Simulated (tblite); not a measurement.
CH$_{8}$S$_{2}$Si$_{2}$: molecular dynamics (part 1 of 2)

The run: molecular dynamics of CH$_{8}$S$_{2}$Si$_{2}$, SMILES CS[SiH2]S[SiH3]. Method and program: GFN2-xTB Langevin dynamics, gas phase (tblite 0.8.0).

It belongs to a series of runs on one base structure; here: H on Si replaced by SSiH3.

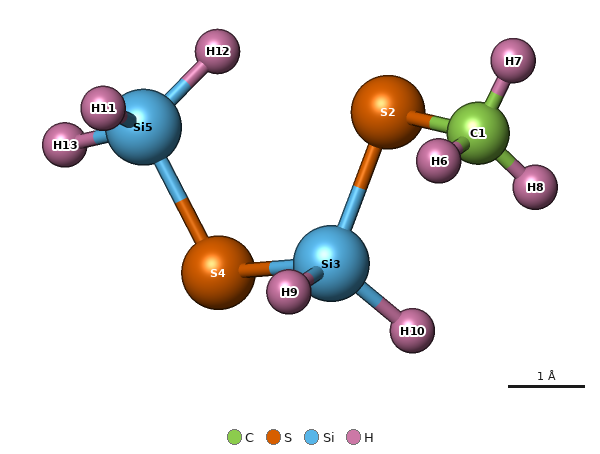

**Figure 1.** The structure as given in the input (ball-and-stick view, seen at a tilt; atoms are numbered from 1 in the order of the input). Bond lengths as drawn: C–H 1.08 to 1.09 Å, C–S 1.82 Å, H–Si 1.45 to 1.46 Å and S–Si 2.13 to 2.16 Å.

**Input file**
```
{"job": {"kind": "md", "xc": "GFN2-xTB", "basis": "xTB", "temperature": 300, "steps": 2000, "every": 50}, "charge": 0, "multiplicity": 1}
C     -2.546803     0.699254     0.064650
S     -0.851500     0.332918     0.608366
Si    -0.220167    -0.836228    -1.070300
S      1.796194    -1.481081    -0.838681
Si     2.800891     0.048458     0.312485
H     -2.519123     1.242409    -0.874307
H     -2.997668     1.313174     0.836746
H     -3.102366    -0.225901    -0.047825
H     -0.353889     0.000651    -2.256698
H     -1.018867    -2.046882    -1.151366
H      2.659932     1.305025    -0.411745
H      2.183466     0.097294     1.627882
H      4.165512    -0.448604     0.321816
```

The first line tells a small driver script what to run in tblite; the rest is the geometry in Å.

Hardware: 1 CPU thread, shared host.

Launch command:
```bash
OMP_NUM_THREADS=1 python <driver script> task.json out
```

**The program's output**
```
t/fs     T/K      E/eV
    0.0   250.0   -442.11473
   25.0   164.4   -441.83853
   50.0   156.1   -441.71350
   75.0   298.8   -441.80922
  100.0   304.5   -441.81316
  125.0   400.3   -441.81561
  150.0   346.4   -441.50644
  175.0   366.8   -441.54901
  200.0   368.5   -441.44886
  225.0   398.4   -441.42431
  250.0   412.7   -441.42877
  275.0   507.6   -441.48460
  300.0   265.7   -441.21916
  325.0   334.3   -441.37946
  350.0   380.8   -441.56309
  375.0   518.5   -441.51540
  400.0   500.7   -441.18891
  425.0   526.8   -441.18632
  450.0   530.9   -441.22600
  475.0   446.6   -441.19352
  500.0   729.3   -441.37675
  525.0   429.3   -441.25518
  550.0   505.7   -441.37704
  575.0   479.8   -441.44828
  600.0   462.0   -441.47117
  625.0   377.0   -441.62202
  650.0   321.5   -441.46236
  675.0   355.6   -441.54470
  700.0   446.9   -441.72371
  725.0   257.7   -441.74174
  750.0   360.7   -441.81944
  775.0   355.0   -441.65679
  800.0   265.9   -441.55584
  825.0   318.6   -441.49834
  850.0   411.1   -441.75142
  875.0   349.2   -441.71484
  900.0   370.6   -441.56365
  925.0   408.7   -441.54811
  950.0   403.6   -441.36341
  975.0   411.2   -441.15787
 1000.0   464.7   -441.27020
```

**Trajectory as extended XYZ (Å, eV, eV/Å), 35 of the 41 frames kept, from step=0 to step=40**
```
13
Properties=species:S:1:pos:R:3:forces:R:3 step=0 time_fs=0.0 energy=-442.11473 temperature=250.0
C    -2.5468    0.6993    0.0646    0.0085   0.0014   0.0001
S    -0.8515    0.3329    0.6084   -0.0085  -0.0004   0.0052
Si   -0.2202   -0.8362   -1.0703    0.0080  -0.0034  -0.0042
S     1.7962   -1.4811   -0.8387   -0.0040  -0.0020  -0.0014
Si    2.8009    0.0485    0.3125   -0.0005  -0.0015  -0.0010
H    -2.5191    1.2424   -0.8743   -0.0049   0.0021  -0.0038
H    -2.9977    1.3132    0.8367   -0.0014  -0.0005   0.0019
H    -3.1024   -0.2259   -0.0478   -0.0015  -0.0039   0.0025
H    -0.3539    0.0007   -2.2567    0.0086   0.0018   0.0006
H    -1.0189   -2.0469   -1.1514   -0.0052   0.0012   0.0021
H     2.6599    1.3050   -0.4117    0.0009   0.0015   0.0024
H     2.1835    0.0973    1.6279    0.0037   0.0035  -0.0058
H     4.1655   -0.4486    0.3218   -0.0038   0.0002   0.0014
13
Properties=species:S:1:pos:R:3:forces:R:3 step=1 time_fs=25.0 energy=-441.83853 temperature=164.4
C    -2.5368    0.5526   -0.0240    0.6477  -0.8250  -0.3216
S    -0.8319    0.3452    0.6460   -0.3252  -0.2314  -0.6874
Si   -0.2206   -0.7665   -1.0723    0.4287  -1.1768   1.3695
S     1.7720   -1.4773   -0.8180    0.1687  -0.1842   0.0505
Si    2.7901    0.0393    0.2923    0.3374   0.7363   0.1204
H    -2.4909    0.9174   -1.0426   -0.0054   0.2634   0.0933
H    -2.9038    1.2486    0.6664   -1.0204   0.9901   0.5357
H    -3.1267   -0.3679   -0.0228    0.3457   0.0873   0.2306
H    -0.2779   -0.0574   -2.2815   -0.2252   0.6896  -0.9643
H    -0.9247   -2.0403   -0.9617   -0.1711   0.1653  -0.2515
H     2.5572    1.2790   -0.4849    0.0142  -0.2805   0.3079
H     2.4387    0.1724    1.7156   -0.1887  -0.1137  -0.3848
H     4.1920   -0.3334    0.2158   -0.0064  -0.1204  -0.0983
13
Properties=species:S:1:pos:R:3:forces:R:3 step=2 time_fs=50.0 energy=-441.71350 temperature=156.1
C    -2.5307    0.4526   -0.0556   -0.3262  -0.0630  -0.5476
S    -0.8561    0.4044    0.6395   -0.1552  -0.6189  -0.5166
Si   -0.2032   -0.8119   -1.0586    0.0542   1.6674   0.0263
S     1.7539   -1.4898   -0.7726    0.2282  -0.1161  -0.4367
Si    2.8361    0.0883    0.2672    0.4940  -0.6510  -0.0626
H    -2.4364    0.6476   -1.1467   -0.3023   0.0384   0.8069
H    -3.1223    1.2210    0.4372    0.2089   0.0390  -0.0839
H    -3.0303   -0.5127    0.0945    0.2298   0.2533  -0.0232
H    -0.3124    0.2449   -2.1206    0.2074  -0.4949   0.2780
H    -1.0512   -1.8916   -1.4246   -0.3551  -0.5904   0.0745
H     2.5897    1.5006   -0.0666    0.0957  -0.4266  -0.1692
H     2.2842   -0.2322    1.5665    0.1934   0.2424   0.3740
H     4.1579   -0.5659   -0.0377   -0.5728   0.7201   0.2801
13
Properties=species:S:1:pos:R:3:forces:R:3 step=4 time_fs=100.0 energy=-441.81316 temperature=304.5
C    -2.6428    0.4364    0.2371   -0.8689  -0.9383  -0.0054
S    -0.8762    0.4146    0.4711    0.7895   0.2891   0.1498
Si   -0.1947   -0.8119   -1.1164    0.4947  -1.7364   0.8473
S     1.8555   -1.5229   -0.7211   -1.1320   0.6221  -0.4340
Si    2.8026    0.1277    0.2803   -0.6921   0.5343   0.4964
H    -2.9860    0.7468   -0.7545    0.3125   0.0235   0.2848
H    -2.9696    1.1022    1.0119   -0.4201   0.4694   0.1075
H    -3.0618   -0.5619    0.4769    0.2576   0.4392  -0.2878
H    -0.4811   -0.2065   -2.3633    0.0750   0.5001  -0.7849
H    -0.9195   -2.1024   -1.0321    0.1431   0.3917  -0.0379
H     2.5272    1.4838   -0.2828    0.1178  -0.6467   0.0106
H     2.2322    0.1513    1.6595    0.3919  -0.0728  -0.5213
H     4.1214   -0.3795    0.0419    0.5310   0.1248   0.1749
13
Properties=species:S:1:pos:R:3:forces:R:3 step=5 time_fs=125.0 energy=-441.81561 temperature=400.3
C    -2.6478    0.4385    0.3629    0.2701  -0.4929  -1.1086
S    -0.8195    0.4404    0.4632   -0.2421  -0.5345  -0.1159
Si   -0.1954   -0.8949   -1.1487   -0.3542   0.8057  -0.0379
S     1.7604   -1.4973   -0.7082    0.6671  -0.2763   0.0247
Si    2.8238    0.1555    0.2540    0.6762  -0.7221  -0.7975
H    -2.9139    0.9921   -0.5362   -0.1013  -0.0014   0.0908
H    -2.9921    0.9350    1.2269   -0.3251   0.5690   0.8393
H    -3.0992   -0.5580    0.3172    0.4396   0.1179   0.0202
H     0.0114    0.0227   -2.2969   -0.4344  -0.4098   0.1791
H    -1.0231   -2.0996   -1.2275    0.1266   0.3803  -0.0337
H     2.6742    1.3911   -0.5447    0.0061  -0.3750   0.3630
H     2.2813    0.0067    1.5685   -0.1270   0.3732   0.5151
H     4.1767   -0.4948    0.1625   -0.6017   0.5660   0.0613
13
Properties=species:S:1:pos:R:3:forces:R:3 step=6 time_fs=150.0 energy=-441.50644 temperature=346.4
C    -2.6061    0.4109    0.4143    0.6496   3.1982   0.9419
S    -0.7740    0.4348    0.4105   -0.0060   0.2468   0.6597
Si   -0.2556   -0.8736   -1.1672    0.3902   0.9129  -1.1024
S     1.7196   -1.5216   -0.6734    0.4386   0.2977   0.3294
Si    2.8584    0.1451    0.2708    0.0282   1.0855  -0.6360
H    -2.8387    1.1271   -0.3978   -0.4380  -0.8451   0.2949
H    -2.9278    0.9432    1.3940    0.4612  -1.2398  -1.4769
H    -2.9075   -0.5808    0.3096   -0.7993  -1.0398  -0.1293
H    -0.3934   -0.1889   -2.5339    0.2619  -0.3704   0.9696
H    -1.1624   -1.9639   -1.2000   -0.3416  -0.7093   0.1361
H     2.4654    1.3108   -0.6170    0.2259  -0.6992   0.4445
H     2.6787    0.6517    1.6525   -0.2851  -0.5652  -0.3242
H     4.3103   -0.1173    0.1308   -0.5857  -0.2723  -0.1073
13
Properties=species:S:1:pos:R:3:forces:R:3 step=7 time_fs=175.0 energy=-441.54901 temperature=366.8
C    -2.6304    0.3504    0.4095    0.3499   1.9050   0.5231
S    -0.7696    0.5085    0.3876   -0.7687   0.3632  -0.2679
Si   -0.2695   -0.8473   -1.2046    0.9875  -0.5424   1.3428
S     1.7358   -1.5006   -0.6220   -0.9406   0.1572  -0.7827
Si    2.8650    0.1066    0.2653   -0.1365  -2.3991   1.1232
H    -3.1237    0.8893   -0.4322    0.6151  -0.5912   0.5071
H    -2.9735    0.8515    1.3657    0.4313  -0.8621  -1.0454
H    -2.7361   -0.6996    0.3899   -0.7815  -0.7323   0.0861
H    -0.3971   -0.2914   -2.5096   -0.0420   0.2828  -0.5108
H    -0.9377   -2.0946   -0.9216   -0.3443  -0.0820  -0.1633
H     2.6176    1.2985   -0.3821   -0.2967   1.6842  -0.7842
H     2.4613   -0.0962    1.6640    0.2105   0.4625  -0.1644
H     4.0460   -0.6522   -0.0595    0.7160   0.3542   0.1364
13
Properties=species:S:1:pos:R:3:forces:R:3 step=8 time_fs=200.0 energy=-441.44886 temperature=368.5
C    -2.6020    0.3228    0.3626    0.5888  -1.8033  -0.6592
S    -0.8381    0.5924    0.3472    0.8384  -0.2548  -0.5602
Si   -0.2190   -0.9168   -1.1261   -1.7939   1.0144   0.4647
S     1.7010   -1.5092   -0.6409    1.4849  -0.7545   0.2783
Si    2.9120    0.0603    0.2706   -1.3267   1.2462   0.0657
H    -3.1484    0.8543   -0.3496   -0.4398   0.6865  -1.6627
H    -2.8912    0.7268    1.2566   -0.8728   0.5473   2.5365
H    -2.7982   -0.7583    0.2887   -0.1149   0.4953   0.1630
H    -0.1677   -0.1438   -2.3511   -0.0747  -0.1780  -0.2742
H    -1.3525   -1.8992   -1.0168    0.9286   0.2864  -0.1478
H     2.5948    1.3499   -0.3583   -0.1763  -0.2317  -0.2042
H     2.5646    0.2871    1.6541   -0.1921  -0.3507   0.2980
H     4.3076   -0.0245    0.1521    1.1505  -0.7030  -0.2980
13
Properties=species:S:1:pos:R:3:forces:R:3 step=9 time_fs=225.0 energy=-441.42431 temperature=398.4
C    -2.7173    0.2881    0.1850   -0.0601   1.3622  -0.2839
S    -0.8961    0.6724    0.3089   -0.8968  -0.4624   0.4166
Si   -0.2335   -0.8356   -1.0135    0.7005  -1.9004  -1.6782
S     1.8069   -1.6250   -0.5772   -1.1197   1.2402  -0.0008
Si    2.9371    0.0834    0.2611   -0.5057  -0.5758  -0.7326
H    -3.0184    0.8789   -0.6859   -0.1535  -0.2288   0.0665
H    -3.2644    0.7078    1.0438    0.5712  -0.2904  -0.1705
H    -2.9870   -0.7392    0.0219    0.3704  -0.2905   0.1514
H    -0.3546   -0.4169   -2.5204    0.2001  -0.0889   1.3880
H    -0.9339   -2.2051   -1.0328    0.2583   1.2040   0.3317
H     2.7100    1.2561   -0.6724    0.2046  -0.6691   0.6643
H     2.4069    0.3137    1.6370    0.4027  -0.0390  -0.6146
H     4.1474   -0.7174   -0.0219    0.0280   0.7390   0.4621
13
Properties=species:S:1:pos:R:3:forces:R:3 step=11 time_fs=275.0 energy=-441.48460 temperature=507.6
C    -2.7745    0.3420    0.0305   -0.2948  -0.0325   0.7201
S    -0.9268    0.7498    0.2854   -2.0112   0.1266   0.4285
Si   -0.1733   -0.8615   -0.8185   -0.6541  -0.3349  -2.0742
S     1.7495   -1.6757   -0.5037    0.3306   0.3247   0.5637
Si    3.0071    0.0350    0.0971   -0.2528   0.2349  -1.2736
H    -3.2004    0.6951   -0.8944    0.6353   0.1662  -0.5412
H    -3.4148    0.8092    0.7882    0.7900   0.2792   0.2249
H    -3.0293   -0.7192    0.1214    0.7470   0.1045  -0.1043
H    -0.3079   -0.4334   -2.2650    0.4489   0.0191   0.6126
H    -1.2409   -1.8550   -0.8827    0.3002  -0.3157   0.5202
H     3.0783    0.7921   -1.1888    0.0910  -0.2528   0.3786
H     2.3541    0.9797    0.9882   -0.0120  -0.2954   0.3135
H     4.2907   -0.5834    0.3674   -0.1183  -0.0238   0.2310
13
Properties=species:S:1:pos:R:3:forces:R:3 step=12 time_fs=300.0 energy=-441.21916 temperature=265.7
C    -2.6473    0.4368    0.0242   -1.7176  -1.9961  -1.5656
S    -0.9740    0.7903    0.2913    1.6833  -0.2818   0.1741
Si   -0.2367   -0.8931   -0.8438    1.7852   0.3691  -1.3784
S     1.7648   -1.6678   -0.4229   -0.8691   0.0936  -0.1656
Si    3.0168   -0.0042    0.0189   -0.7813   1.0232  -1.4908
H    -2.9545    0.6772   -0.9844    0.2098   0.1774  -0.6228
H    -3.2966    0.9886    0.6114   -0.8442   1.2639   1.5919
H    -2.9646   -0.6256    0.1407    0.6338   0.4506   0.2207
H     0.0645   -0.4945   -2.3547   -0.7690  -0.2666   1.4376
H    -0.8615   -2.1457   -0.5435   -0.6502  -0.1128  -0.0223
H     3.1738    0.8772   -1.2929   -0.1077  -0.8273   1.4740
H     2.3615    0.5447    1.1808   -0.0631   0.5206   0.0563
H     4.0361   -0.8631    0.4395    1.4900  -0.4139   0.2908
13
Properties=species:S:1:pos:R:3:forces:R:3 step=13 time_fs=325.0 energy=-441.37946 temperature=334.3
C    -2.7669    0.4372    0.0527    0.3144   1.4988   0.2258
S    -0.9086    0.8103    0.2286   -1.1827  -0.0655  -0.4177
Si   -0.1924   -0.9213   -0.8792   -1.6207   0.1674   2.0708
S     1.6932   -1.6525   -0.3568    0.7221  -0.6485   0.0643
Si    3.0500   -0.0475    0.0056    1.1401   0.6503   1.5588
H    -3.0860    0.5565   -0.9860    0.3040   0.2418   0.2406
H    -3.3071    1.1666    0.7125    0.7169  -0.5448  -0.7147
H    -3.0404   -0.5444    0.3571    0.2762  -0.7241   0.3829
H    -0.6077   -0.8553   -2.2198    0.0177   0.0970  -1.1710
H    -1.1370   -1.7363   -0.0667    0.5207  -0.4635  -0.5973
H     3.1231    0.7325   -1.1610   -0.0749   0.5750  -1.1860
H     2.5915    0.8407    1.0967   -0.1219  -0.4217  -0.2286
H     4.4905   -0.3583    0.3566   -1.0121  -0.3624  -0.2279
13
Properties=species:S:1:pos:R:3:forces:R:3 step=14 time_fs=350.0 energy=-441.56309 temperature=380.8
C    -2.6655    0.4599    0.0870   -0.9401  -0.4252   0.5468
S    -0.9259    0.8235    0.1283    0.4761   0.4283   0.4514
Si   -0.2729   -0.9372   -0.8278    0.3515  -1.7332  -1.1154
S     1.6935   -1.6869   -0.2967   -0.7324   0.8963   0.0387
Si    3.0941    0.0194    0.0183   -0.5012  -1.5830  -0.3694
H    -3.0740    0.4241   -0.9083    0.0187   0.4132  -0.4264
H    -3.1879    1.1944    0.7131    0.1611  -0.2023  -0.3200
H    -2.8249   -0.5397    0.4891   -0.0270   0.0845   0.2923
H    -0.2904   -0.5788   -2.2541    0.1531   0.0734   0.1061
H    -1.1365   -2.2083   -0.8753    0.5198   1.0561   0.5371
H     3.1899    0.5731   -1.3200    0.0505   0.2919   0.0374
H     2.6234    0.8904    1.0814    0.1065  -0.0312  -0.0472
H     4.0750   -1.0595    0.2081    0.3635   0.7312   0.2686
13
Properties=species:S:1:pos:R:3:forces:R:3 step=15 time_fs=375.0 energy=-441.51540 temperature=518.5
C    -2.7162    0.5185    0.0337    1.6530  -1.9723  -0.5985
S    -0.8762    0.8260    0.1448   -0.4031  -0.9277  -0.2752
Si   -0.2088   -1.0102   -0.9214    0.3113   1.5257  -0.2202
S     1.6709   -1.6741   -0.1620    0.2183  -0.7887   0.2477
Si    3.0051    0.0022   -0.0346   -0.7375   1.6400  -0.8439
H    -2.9073    0.4629   -1.0286   -0.4646   0.4059   0.0227
H    -3.1618    1.2686    0.5876   -0.9093   1.4474   0.5478
H    -2.9660   -0.4597    0.4801    0.2489   0.4107  -0.0861
H     0.3321   -0.5430   -2.2423   -0.7969  -0.2754   0.3928
H    -1.3580   -1.8827   -0.7238    0.3951  -0.1398  -0.1449
H     3.1662    0.7427   -1.3973   -0.4071  -0.6417   1.0663
H     2.3512    0.7904    1.0333    0.2523  -0.0762  -0.4058
H     4.3405   -0.3270    0.3033    0.6395  -0.6079   0.2974
13
Properties=species:S:1:pos:R:3:forces:R:3 step=16 time_fs=400.0 energy=-441.18891 temperature=500.7
C    -2.6136    0.6377   -0.0196   -0.2707   1.9747  -2.4466
S    -0.8295    0.7468    0.1357    0.6434  -0.0916   0.1681
Si   -0.1072   -0.9599   -0.9862   -0.3957  -0.4389   1.1009
S     1.6509   -1.7787    0.0066    0.0268   1.4729  -0.7082
Si    2.8693    0.0932   -0.1044   -0.2947  -0.7040   2.4320
H    -2.8337    0.5199   -1.1285    0.1017   0.1096   1.1960
H    -2.9738    1.6550    0.2725    0.1757  -0.8630  -0.1337
H    -3.1321   -0.1033    0.5019   -0.2078  -1.1028   0.9413
H    -0.6003   -0.8935   -2.3478    0.6324   0.3937  -0.4712
H    -0.9590   -2.0013   -0.5267   -0.6398  -0.7200   0.3702
H     2.4658    0.6603   -1.2857   -0.3757   0.7742  -2.3197
H     2.4841    1.2246    0.8334    0.3154  -0.9416  -0.1619
H     4.1581   -0.5342    0.0263    0.2888   0.1369   0.0328
13
Properties=species:S:1:pos:R:3:forces:R:3 step=18 time_fs=450.0 energy=-441.22600 temperature=530.9
C    -2.4142    0.8231   -0.1546   -1.3542  -1.5457  -1.3147
S    -0.6754    0.7115    0.1479    0.8274  -0.0879  -0.0026
Si   -0.1052   -1.1731   -0.8300   -1.3146   0.4639   0.0640
S     1.6902   -1.7736    0.1158   -0.3005   0.7390  -0.6002
Si    2.5708    0.2247   -0.3072    0.4404  -0.4457   0.6851
H    -2.7117    0.7108   -1.2243    0.6715  -0.2337   0.3504
H    -2.8089    1.7879    0.0632   -0.0619   0.4527   0.9625
H    -2.8707   -0.0453    0.3705   -0.0979   0.9748  -0.0567
H    -0.0756   -0.6415   -2.2206    0.1751  -0.5879   0.3572
H    -1.2352   -2.1146   -0.5790    0.6637   0.3220  -0.1370
H     2.1486    0.8763   -1.5239    0.3047  -0.5503  -1.0322
H     1.9922    1.3362    0.4243    0.2417  -0.1802   1.0075
H     3.8959   -0.3414    0.0155   -0.1955   0.6790  -0.2832
13
Properties=species:S:1:pos:R:3:forces:R:3 step=19 time_fs=475.0 energy=-441.19352 temperature=446.6
C    -2.4754    0.8014   -0.0887    1.7457  -0.8706  -0.3434
S    -0.6267    0.6996    0.0652   -0.9483   0.2971  -0.0325
Si   -0.1908   -1.2204   -0.7175   -0.2650  -1.3727  -0.2888
S     1.7245   -1.7436    0.0878    0.3922   0.9087  -0.3861
Si    2.5869    0.2970   -0.3532    0.0529  -0.6652   0.8809
H    -2.6711    0.8853   -1.1075   -0.3759  -0.7283  -1.9720
H    -2.7071    1.7532    0.2050   -0.6095   2.2000   1.6993
H    -3.0078    0.0239    0.3959   -0.1528  -0.5263   0.4065
H    -0.5027   -1.6176   -2.1624    0.4157   0.7072   0.8535
H    -0.9783   -2.1471    0.0609   -0.3481  -0.0954   0.1038
H     2.2965    0.1477   -1.7782    0.0499   0.6229  -0.0265
H     1.8561    1.1171    0.6957    0.6617  -0.3173  -0.9160
H     4.0623    0.3693   -0.1716   -0.6184  -0.1601   0.0212
13
Properties=species:S:1:pos:R:3:forces:R:3 step=20 time_fs=500.0 energy=-441.37675 temperature=729.3
C    -2.4030    0.7912   -0.0027   -0.9031   2.1943   0.1093
S    -0.6151    0.7104   -0.0637   -0.0484  -0.5758  -0.0513
Si   -0.3053   -1.4014   -0.5650    0.4901   1.3609   2.1513
S     1.7710   -1.6096   -0.0212   -0.5777  -1.1207   0.0616
Si    2.5963    0.2849   -0.3199    0.9981   1.9192  -0.6361
H    -2.7900    1.0932   -0.9688   -0.0459  -0.8842  -0.5293
H    -2.7411    1.6990    0.5591    0.7360  -0.6735   0.3050
H    -2.8526   -0.0572    0.4543   -0.2353  -0.6146  -0.0502
H    -0.2105   -1.5341   -1.9322   -0.3318  -0.3566  -2.0081
H    -1.1824   -2.1115    0.3377    0.0023  -0.2122  -0.1138
H     2.5795    0.9936   -1.6960    0.1269  -1.0497   0.7498
H     1.8796    1.3255    0.4017    0.1163  -0.1887   0.3598
H     3.9178   -0.0210    0.2639   -0.3277   0.2015  -0.3481
```

Run time: the tblite run behind this (13 atoms in its input) took 54 s of wall time on one thread (processor not recorded).
